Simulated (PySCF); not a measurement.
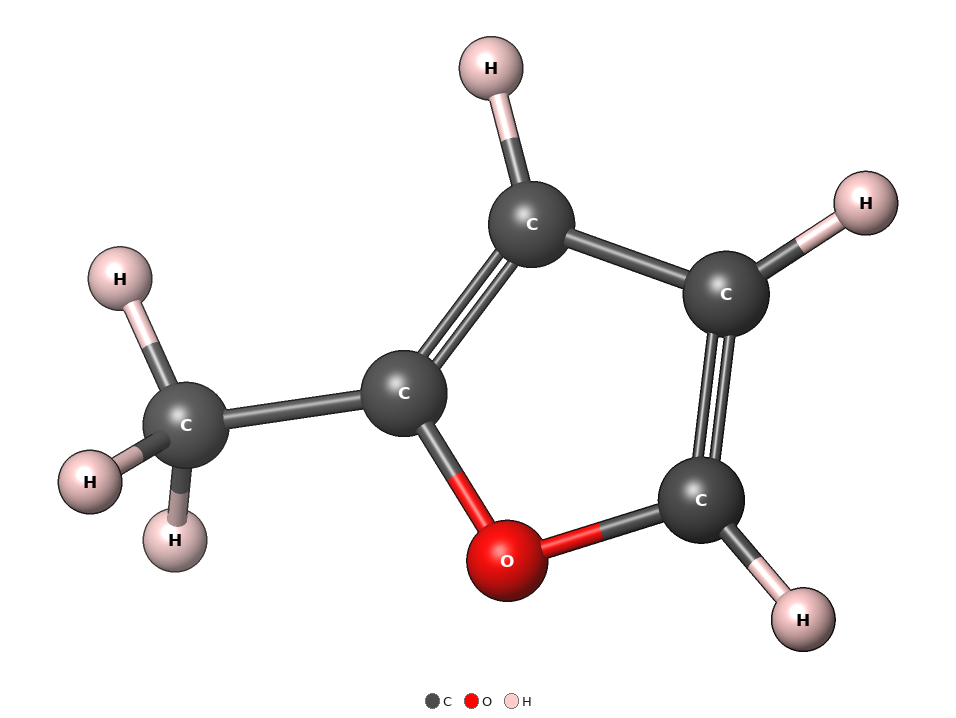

The computed structure is the end point of a PBE0-D3(BJ)/def2-SVP optimisation. No frequency run is at hand to confirm it as a minimum. Program: PySCF 2.14.0.

Tabulate dipole (D) at these levels: B3LYP/pcSseg-2; B97-D/pcSseg-2; KT2/pcSseg-2; KT3/pcSseg-2; PBE0/pcSseg-2; mPW1PW91/pcSseg-2.

| level | dipole (D) |
| --- | --- |
| B3LYP/pcSseg-2 | 0.60 |
| B97-D/pcSseg-2 | 0.57 |
| KT2/pcSseg-2 | 0.58 |
| KT3/pcSseg-2 | 0.57 |
| PBE0/pcSseg-2 | 0.60 |
| mPW1PW91/pcSseg-2 | 0.60 |

Time and hardware: 5 timed runs behind this (inputs of 12 atoms) took 29 to 43 s of wall time each (median 29 s), on one thread (processor not recorded).
